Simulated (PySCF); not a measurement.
# CH₆B₂O₂: geometry, NMR shifts, spin-spin couplings, electronic excitations and core binding energies, part 2 of 2

PySCF 2.14.0. Atoms count from 0. The steps go on from the part before.

### 7 Core-electron binding energies: SCAN, X2C

What the job is given:

```
{"job": {"kind": "xps"}, "charge": 0, "multiplicity": 1}
B      1.770799    -0.629745     0.334808
O      0.688001    -0.025500    -0.154358
B     -0.338716     0.633692    -0.736302
O     -1.622914     0.353574    -0.437130
C     -2.016950    -0.628785     0.486352
H      2.273246    -0.201016     1.351340
H      2.213207    -1.599950    -0.241790
H     -0.117151     1.501463    -1.542970
H     -1.243043    -0.826484     1.245044
H     -2.929722    -0.284778     0.993903
H     -2.246345    -1.572732    -0.034173
```

Method: delta-SCF UKS SCAN, pcX-2 on the ionised atom, pcseg-1 elsewhere, spin-free X2C.

Output:

```text
ground state, core basis on atom 0 (B), 131 functions
  cycle   1  E = -241.84934710  |g| = 7.39e-01
  cycle   2  E = -241.58347124  |g| = 1.38e+00
  cycle   3  E = -241.94923742  |g| = 1.18e-01
  cycle   4  E = -241.95183956  |g| = 5.97e-02
  cycle   5  E = -241.95246551  |g| = 2.37e-02
  cycle   6  E = -241.95256803  |g| = 6.23e-03
  cycle   7  E = -241.95257519  |g| = 1.36e-03
  cycle   8  E = -241.95257596  |g| = 4.14e-04
  E(ground) = -241.96500742 Eh
hole in B 1s of atom 0
  cycle   1  E = -234.30801510  |g| = 1.15e+00
  cycle   2  E = -232.26440494  |g| = 1.95e+00
  cycle   3  E = -234.40356431  |g| = 7.86e-01
  cycle   4  E = -234.65308062  |g| = 3.06e-01
  cycle   5  E = -234.67032367  |g| = 2.72e-01
  cycle   6  E = -234.70009552  |g| = 7.16e-02
  cycle   7  E = -234.70191350  |g| = 2.42e-02
  cycle   8  E = -234.70217408  |g| = 8.24e-03
  cycle   9  E = -234.70223969  |g| = 2.92e-03
  cycle  10  E = -234.70225615  |g| = 2.21e-03
  cycle  11  E = -234.70226689  |g| = 1.41e-03
  cycle  12  E = -234.70226892  |g| = 7.55e-04
  cycle  13  E = -234.70227084  |g| = 1.64e-04
  E(ion) = -234.71404487 Eh   <S^2> = 0.8145   hole on atom = 1.000   binding energy = 197.309 eV
ground state, core basis on atom 1 (O), 131 functions
  cycle   1  E = -241.98853850  |g| = 1.15e-01
  cycle   2  E = -241.98521703  |g| = 1.56e-01
  cycle   3  E = -241.98907612  |g| = 4.64e-02
  cycle   4  E = -241.98942560  |g| = 1.15e-02
  cycle   5  E = -241.98944947  |g| = 5.91e-04
  cycle   6  E = -241.98944994  |g| = 2.17e-04
  E(ground) = -241.99713652 Eh
hole in O 1s of atom 1
  cycle   1  E = -221.35532676  |g| = 2.23e+00
  cycle   2  E = -220.91458242  |g| = 2.19e+00
  cycle   3  E = -222.06488304  |g| = 5.51e-01
  cycle   4  E = -222.05848876  |g| = 5.41e-01
  cycle   5  E = -222.17197718  |g| = 5.24e-02
  cycle   6  E = -222.17300248  |g| = 9.65e-03
  cycle   7  E = -222.17303755  |g| = 4.74e-03
  cycle   8  E = -222.17304792  |g| = 1.26e-03
  cycle   9  E = -222.17304859  |g| = 3.28e-04
  E(ion) = -222.18106259 Eh   <S^2> = 0.7611   hole on atom = 1.000   binding energy = 539.223 eV
ground state, core basis on atom 2 (B), 131 functions
  cycle   1  E = -241.95376875  |g| = 1.25e-01
  cycle   2  E = -241.94713130  |g| = 2.22e-01
  cycle   3  E = -241.95616601  |g| = 2.07e-02
  cycle   4  E = -241.95621436  |g| = 1.44e-02
  cycle   5  E = -241.95625250  |g| = 3.48e-03
  cycle   6  E = -241.95625546  |g| = 4.63e-04
  E(ground) = -241.96849221 Eh
hole in B 1s of atom 2
  cycle   1  E = -234.30065169  |g| = 1.17e+00
  cycle   2  E = -232.66677163  |g| = 1.86e+00
  cycle   3  E = -234.53140279  |g| = 5.04e-01
  cycle   4  E = -234.64222965  |g| = 3.60e-01
  cycle   5  E = -234.68048929  |g| = 1.92e-01
  cycle   6  E = -234.69339862  |g| = 6.81e-02
  cycle   7  E = -234.69513662  |g| = 2.16e-02
  cycle   8  E = -234.69536483  |g| = 5.59e-03
  cycle   9  E = -234.69540464  |g| = 2.71e-03
  cycle  10  E = -234.69541846  |g| = 1.13e-03
  cycle  11  E = -234.69541973  |g| = 3.66e-04
  E(ion) = -234.70703266 Eh   <S^2> = 0.7942   hole on atom = 1.000   binding energy = 197.594 eV
ground state, core basis on atom 3 (O), 131 functions
  cycle   1  E = -241.98778720  |g| = 1.02e-01
  cycle   2  E = -241.98657168  |g| = 9.55e-02
  cycle   3  E = -241.98754102  |g| = 6.02e-02
  cycle   4  E = -241.98815800  |g| = 8.55e-03
  cycle   5  E = -241.98817273  |g| = 1.25e-03
  cycle   6  E = -241.98817353  |g| = 2.97e-04
  E(ground) = -241.99737016 Eh
hole in O 1s of atom 3
  cycle   1  E = -221.36513083  |g| = 2.23e+00
  cycle   2  E = -220.80185653  |g| = 2.25e+00
  cycle   3  E = -222.09047529  |g| = 5.09e-01
  cycle   4  E = -222.10631040  |g| = 4.45e-01
  cycle   5  E = -222.18286090  |g| = 7.41e-02
  cycle   6  E = -222.18472936  |g| = 1.96e-02
  cycle   7  E = -222.18493591  |g| = 4.95e-03
  cycle   8  E = -222.18494834  |g| = 1.14e-03
  cycle   9  E = -222.18494874  |g| = 3.11e-04
  E(ion) = -222.19406252 Eh   <S^2> = 0.7617   hole on atom = 1.000   binding energy = 538.875 eV
ground state, core basis on atom 4 (C), 131 functions
  cycle   1  E = -241.95877421  |g| = 9.28e-02
  cycle   2  E = -241.95587387  |g| = 1.45e-01
  cycle   3  E = -241.95968732  |g| = 2.20e-02
  cycle   4  E = -241.95974390  |g| = 1.36e-02
  cycle   5  E = -241.95977826  |g| = 1.01e-03
  cycle   6  E = -241.95978103  |g| = 2.91e-04
  E(ground) = -241.97042773 Eh
hole in C 1s of atom 4
  cycle   1  E = -230.65750673  |g| = 1.50e+00
  cycle   2  E = -227.92143590  |g| = 2.38e+00
  cycle   3  E = -230.53408784  |g| = 1.19e+00
  cycle   4  E = -231.12940183  |g| = 4.30e-01
  cycle   5  E = -231.19581337  |g| = 1.56e-01
  cycle   6  E = -231.20399659  |g| = 3.07e-02
  cycle   7  E = -231.20448471  |g| = 1.17e-02
  cycle   8  E = -231.20456246  |g| = 3.85e-03
  cycle   9  E = -231.20457342  |g| = 1.57e-03
  cycle  10  E = -231.20457642  |g| = 7.40e-04
  cycle  11  E = -231.20457719  |g| = 6.54e-04
  cycle  12  E = -231.20457685  |g| = 1.09e-04
  E(ion) = -231.21450413 Eh   <S^2> = 0.7723   hole on atom = 1.000   binding energy = 292.684 eV
```

Run time: 22 s. Hardware: 1 thread, shared host.

Binding energies by hole, beside the orbital energy of the ground state; the difference holds orbital relaxation and, for a density functional, its self-interaction error:

| hole | stands for | environment | ΔSCF (eV) | −ε (eV) | ⟨S²⟩ |
| --- | --- | --- | --- | --- | --- |
| B1s on B0 | B0 | boron bonded to O, 2 H | 197.31 | 181.1 | 0.815 |
| O1s on O1 | O1 | oxygen bonded to 2 B | 539.22 | 517.4 | 0.761 |
| B1s on B2 | B2 | boron bonded to 2 O, H | 197.59 | 181.4 | 0.794 |
| O1s on O3 | O3 | oxygen bonded to C, B | 538.88 | 517.2 | 0.762 |
| C1s on C4 | C4 | methyl carbon bonded to O | 292.68 | 275.2 | 0.772 |

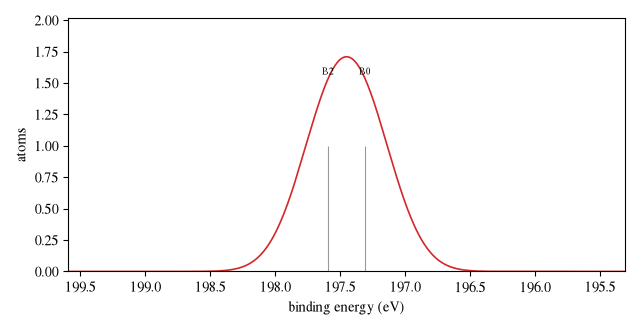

The B1s photoelectron lines, weighted by the number of atoms. Lines are broadened to a width of 0.60 eV (Gaussian).

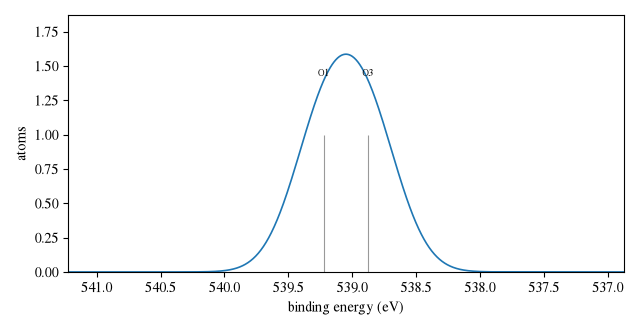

The O1s photoelectron lines, weighted by the number of atoms. Lines are broadened to a width of 0.60 eV (Gaussian).

### 8 Comparing the runs: NMR shifts

Shifts (ppm) of some atoms, chosen among heavy atoms and hydrogens apart, means over like atoms, with basis size and wall time:

| run | C4 | H5 | H8 | B0 | B2 | O1 | O3 | functions | time |
| --- | --- | --- | --- | --- | --- | --- | --- | --- | --- |
| PBE0/pcSseg-1 | 50.3 | 5.43 | 3.67 | 44.0 | 20.8 | 280.7 | 111.4 | 115 | 5.8 s |
| PBE0/pcSseg-2 | 51.3 | 5.50 | 3.55 | 45.0 | 20.8 | 278.0 | 104.1 | 264 | 19 s |

### 9 Summary of results

This closing draws on all 2 parts.

```
                                                              quantity                        value
                                                           point group                           C1
                                  rotational constants (main isotopes)        11.96, 3.25, 2.66 GHz
                                ¹³C shifts against TMS (PBE0/pcSseg-1)                     50.3 ppm
¹H shifts against TMS (PBE0/pcSseg-1, means over atoms taken as alike)         5.43, 4.40, 3.67 ppm
                           ¹¹B shifts against BF3·OEt2 (PBE0/pcSseg-1)               44.0, 20.8 ppm
                                ¹⁷O shifts against H2O (PBE0/pcSseg-1)             280.7, 111.4 ppm
                           largest coupling of the table (B3LYP/pcJ-1)      ¹J(B,H) B2–H7, 192.2 Hz
                                  lowest singlet (CAM-B3LYP/def2-SVPD)  5.79 eV (214 nm), f = 0.000
                              brightest single state of those computed  state 3, 8.03 eV, f = 0.233
                                                        lowest triplet                      5.27 eV
                                     vertical ionisation energy (ΔSCF)                     10.76 eV
                                      B1s binding energies, SCAN/pcX-2      B2 197.59, B0 197.31 eV
                                      O1s binding energies, SCAN/pcX-2      O1 539.22, O3 538.88 eV
                                      C1s binding energies, SCAN/pcX-2                 C4 292.68 eV
                                              range of the shift of O3           104.1 to 111.4 ppm
```

Relaxing lowered the energy by 0.102 eV in 8 steps; the close pair that moved most is B0–O1, from 1.300 to 1.333 Å. At PBE0/pcSseg-1: The largest span, 272 ppm, is at O1, where the paramagnetic term is -339 ppm. Of the pairs tabulated at B3LYP/pcJ-1, B2–H7 couples most strongly (192.2 Hz; Fermi contact 191.7 Hz). Couplings across rotatable bonds belong to this one conformer; where others are populated, the observed values are averages. The lowest singlet, at 5.79 eV, is HOMO→LUMO 0.86, HOMO−2→LUMO 0.10 and is dark; of the 10 states computed, the strongest absorption comes from state 3 at 8.03 eV. The lowest triplet lies 0.52 eV below the lowest singlet (triplets in Tamm-Dancoff, singlets in full TDDFT). The orbital energy would give 9.77 eV for ionisation, ΔSCF gives 10.76 eV. B2 (boron bonded to 2 O, H) binds its B1s electron 0.29 eV more tightly than B0 (boron bonded to O, 2 H). O1 (oxygen bonded to 2 B) binds its O1s electron 0.35 eV more tightly than O3 (oxygen bonded to C, B). In ppm, O3 moves most: its shift spreads over 7.3 ppm, from 104.1 (PBE0/pcSseg-2) to 111.4 (PBE0/pcSseg-1). Most of that comes from the computed reference, not from the atom's own shielding.
